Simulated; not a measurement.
# Magnetic state of 1 ML Mn on Ru(0001), fcc site, 2 substrate layers from several starts, part 2 of 2

Wanted: the moments of 1 ML Mn on Ru(0001), fcc site, 2 substrate layers and the energy of each order that was tried.

Plane-wave spin-polarised DFT; first run at PBE; each input names its own settings.

So far: The structure; Coarse relaxation; Relaxation.

### 4. Order 1, typed as ferro +

Level of this step: PBE; plane-wave spin-polarised DFT, collinear, PAW, self-consistent single point; PAW set soft_1.

The first start has every moment pointing the same way.

input.yaml

```yaml
crystal:
  lattice:
    - [2.70580027, 0.0, 0.0]
    - [-1.35290013, 2.34329177, 0.0]
    - [0.0, 0.0, 18.24788]
  atoms:
    - { symbol: Ru, position: [0.0, 0.0, 0.38444352] }
    - { symbol: Ru, position: [0.66666667, 0.33333333, 0.49743379] }
    - { symbol: Mn, position: [0.33333333, 0.66666667, 0.61905469], spin: 3.5 }
magnetization:
  spin_polarized: true
kpoints:
  mp_grid: { grid: [14, 14, 1] }
hamiltonian:
  xc: pbe
  pseudopotentials: { kind: paw, paw: { folder: soft_1 } }
scf:
  occupations: { method: fermi_dirac, width: 0.1 }
checkpoint:
  write: ground.run
  compress: false
  write_wavefunctions: false
  write_every: 100000
```

On the command line:

```
$ dft run input.yaml --threads 4 --pin off --max-ram 8192MiB --backend cpu --events-out ev --progress --plain --runs-dir out
```

Numbers of over 12 decimals in the logs are rounded to 6 here.

The program printed:

```text
[...]
Crystal: 3 atoms, lattice volume = 115.700 Å³
Basis set: ecut = 420 eV, 2287 PW (Γ)
Bands: 31, of which v1, the nominal top of the filled ones, is band 24 counted from 1 (23 counted from 0)
Symmetry: 6 space group operations
[...]
k-points: 24 of 196 (time reversal used)
[...]
Starting moments: Σ|m| = 3.5 μB on 1 of 3 sites
[...]
SCF iter   1: F=—  HF=-15654.962569 eV  |F-HF|=—  |Δ(HF+E_count)|=         —  Δρ=3.76e-2 (↑3.43e-2 ↓3.76e-2)  dr2=1.59e1  dr2_m=1.28e-1  M=2.934 μB ∫|m|=3.214 μB  β_m=0.30  ethr=3.10e-3  ⟨swp⟩=8.2  Hψ=7288  notcnv=0
[...]
SCF iter  13: F=-15653.971928 eV  HF=-15653.971928 eV  |F-HF|=4.56e-8  |Δ(HF+E_count)|=   4.27e-8  Δρ=2.16e-6 (↑1.92e-6 ↓2.16e-6)  dr2=5.24e-8  dr2_m=9.15e-10  M=3.303 μB ∫|m|=4.068 μB  ethr=2.13e-10  ⟨swp⟩=1.3  Hψ=4598  notcnv=0
SCF 1 converged in 13 iterations: F = -15653.971928 eV  dr2 = 5.24e-8
[...]
SCF converged after 13 iterations
Magnetization: 3.3033 μB (25.1517 up, 21.8483 down)
Absolute magnetization: 4.0691 μB (∫|ρ↑−ρ↓|, with the PAW one-centre terms)
[...]
Per-site moments (μB) at R_I (Å): [(-0.155148, 1.067061), (-0.158496, 1.067061), (3.426326, 1.116143)]
Free energy (F): -15653.971928 eV
[...]
Internal energy: -15653.818693 eV  (E = F + TS)
E sigma→0 (E₀):  -15653.895311 eV
Entropy (-TS):   -0.153235 eV (-51.078 meV/atom)
Fermi energy:    4.512642 eV
[...]
```

It took 5.4 s on 4 threads of Arm Neoverse V2, shared host; peak memory 0.43 GiB.

In the SCF lines HF is the Harris–Foulkes energy and dr2 the Hartree energy of the density residual, in eV; the loop may stop once dr2 is under the threshold and the program's other checks hold. Hψ counts applications of the Hamiltonian.

Site moment by atom:

```tsv
atom	site moment (μB)
Ru1	-0.16
Ru2	-0.16
Mn3	3.43
```

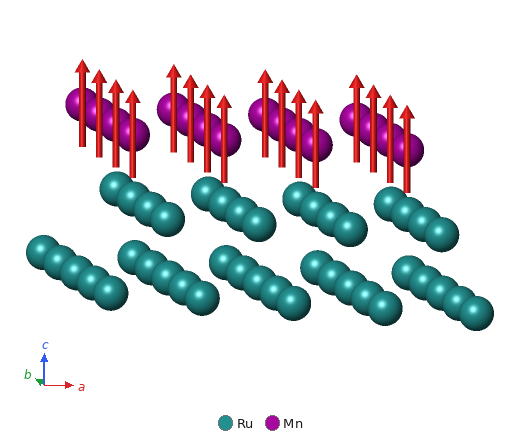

Site moment as arrows, the longest 3.43 μB. Up and down stand for the sign. Arrows give size and sign along the axis of quantisation, drawn up and down the page. 4×4×1 cells are drawn. Some periodic images of atoms are drawn too.

The run ends ferromagnetic, with moments up to 3.43 μB.

### 5. Order 2, typed as antiferro q=(0,1/2,0) +−

Wavevectors q are in fractions of the reciprocal vectors of the first cell as typed.

Opposed moments come next; the k mesh has the same density, so that energies compare.

This order needs a doubled cell of 6 atoms.

input.yaml, the sections that differ from step 4:

```yaml
crystal:
  lattice:
    - [2.70580027, 0.0, 0.0]
    - [-2.70580026, 4.68658354, 0.0]
    - [0.0, 0.0, 18.24788]
  atoms:
    - { symbol: Ru, position: [0.0, 0.0, 0.38444352] }
    - { symbol: Ru, position: [0.0, 0.5, 0.38444352] }
    - { symbol: Ru, position: [0.66666667, 0.166666665, 0.49743379] }
    - { symbol: Ru, position: [0.66666667, 0.666666665, 0.49743379] }
    - { symbol: Mn, position: [0.33333333, 0.333333335, 0.61905469], spin: 3.5 }
    - { symbol: Mn, position: [0.33333333, 0.833333335, 0.61905469], spin: -3.5 }
kpoints:
  mp_grid: { grid: [14, 7, 1] }
# magnetization, hamiltonian, scf, checkpoint: as in step 4
```

The program printed:

```text
[...]
Crystal: 6 atoms, lattice volume = 231.401 Å³
Basis set: ecut = 420 eV, 4531 PW (Γ)
Bands: 61, of which v1, the nominal top of the filled ones, is band 47 counted from 1 (46 counted from 0)
Symmetry: 2 space group operations
[...]
k-points: 32 of 98 (time reversal used)
[...]
Starting moments: Σ|m| = 7 μB on 2 of 6 sites
Starting magnetic order: antiferromagnet; a translation exchanges its spin sublattices: spin-degenerate at every k-point
[...]
SCF iter   1: F=—  HF=-31310.699322 eV  |F-HF|=—  |Δ(HF+E_count)|=         —  Δρ=3.41e-2 (↑3.41e-2 ↓3.41e-2)  dr2=2.89e1  dr2_m=1.06e-1  M=0.000 μB ∫|m|=6.801 μB  β_m=0.30  ethr=3.10e-3  ⟨swp⟩=8.5  Hψ=8884  notcnv=0  defer=8
[...]
SCF iter  14: F=-31308.553450 eV  HF=-31308.553450 eV  |F-HF|=5.64e-9  |Δ(HF+E_count)|=   1.35e-7  Δρ=6.35e-7 (↑6.35e-7 ↓6.35e-7)  dr2=6.91e-9  dr2_m=3.44e-10  M=0.000 μB ∫|m|=7.879 μB  ethr=1.34e-11  ⟨swp⟩=1.0  Hψ=6452  notcnv=0
SCF 1 converged in 14 iterations: F = -31308.553450 eV  dr2 = 6.91e-9
[...]
SCF converged after 14 iterations
Magnetization: 0.0000 μB (47.0000 up, 47.0000 down)
Absolute magnetization: 7.9174 μB (∫|ρ↑−ρ↓|, with the PAW one-centre terms)
[...]
Per-site moments (μB) at R_I (Å): [(0.060782, 1.067061), (-0.060782, 1.067061), (-0.00419097, 1.067061), (0.00419097, 1.067061), (3.461740, 1.116143), (-3.461740, 1.116143)]
Free energy (F): -31308.553450 eV
[...]
Internal energy: -31308.269339 eV  (E = F + TS)
E sigma→0 (E₀):  -31308.411395 eV
Entropy (-TS):   -0.284111 eV (-47.352 meV/atom)
Fermi energy:    4.363611 eV
[...]
```

It took 17 s on 4 threads; peak memory 0.9 GiB; 65 s of CPU time.

Site moment by atom:

```tsv
atom	site moment (μB)
Ru1	0.06
Ru2	-0.06
Ru3	0.00
Ru4	0.00
Mn5	3.46
Mn6	-3.46
```

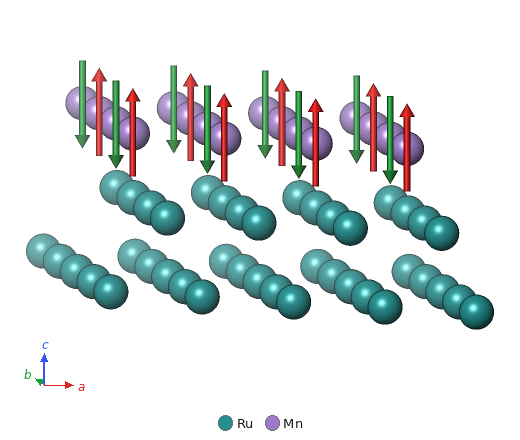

Site moment as arrows, the longest 3.46 μB. Up and down stand for the sign. Arrows give size and sign along the axis of quantisation, drawn up and down the page. The two directions have two colours. 4×2×1 cells are drawn. Some periodic images of atoms are drawn too.

The run ends antiferromagnetic, with moments up to 3.46 μB, 102 meV an atom below the first run in free energy.

### 6. The states side by side

Lowest of the starts tried; no proof of the ground state. Ranking, by row:

```tsv
typed order	final state	order kept	energy over the lowest (meV an atom)	energy (meV a magnetic atom)	largest moment (μB)	net moment (μB a cell)	atoms
antiferro q=(0,1/2,0) +-	antiferromagnetic	yes	0	0	3.462	0	6
ferro +	ferromagnetic	yes	101.6	304.8	3.426	3.303	3
```

### 7. Summary of results

* lowest state found: antiferromagnetic (typed antiferro q=(0,1/2,0) +−)
* largest site moment in that state: 3.46 μB
* net moment a cell in that state: 0 μB
* next state: ferromagnetic, 305 meV a magnetic atom higher

What this shows: Of the runs that finished, the antiferromagnetic state from the start «antiferro q=(0,1/2,0) +−» lies lowest, with moments up to 3.46 μB, 305 meV a magnetic atom below the next, a ferromagnetic state. The moments on Mn change by no more than 2 % between the orders, so they keep their size. A coupling run on the lowest state with moments reads a negative rotation (-154 meV a cell at q = (-0.50, 0.00, 0.00) of its cell, a point of a coarse mesh), so another order, collinear or not, may lie lower; for orders in the ranking the self-consistent energies outweigh this reading.

What this leaves open: Only free energies at a smearing of 0.1 eV are compared; with states at the Fermi level the differences shift at zero width. Only 2 distinct end states were reached, which is no proof of the ground state: further patterns and wavevectors are not in the ranking.

[Logs and program files are shortened in this print: banners, set-up blocks, solver, clock and traceback lines can be left out without a mark of their own.]

[Logs are printed without paths, hosts, clocks, repeated set-up lines and the standing remarks that a program may print on its own settings, such as how far it seeks lower states.]

[Hosts, paths, dates, database ids (printed as entryN), source tags and the programs' standing remarks are cut or masked in the printed files.]

[Where a cell is said to come from a database of computed structures, the database is the Materials Project.]
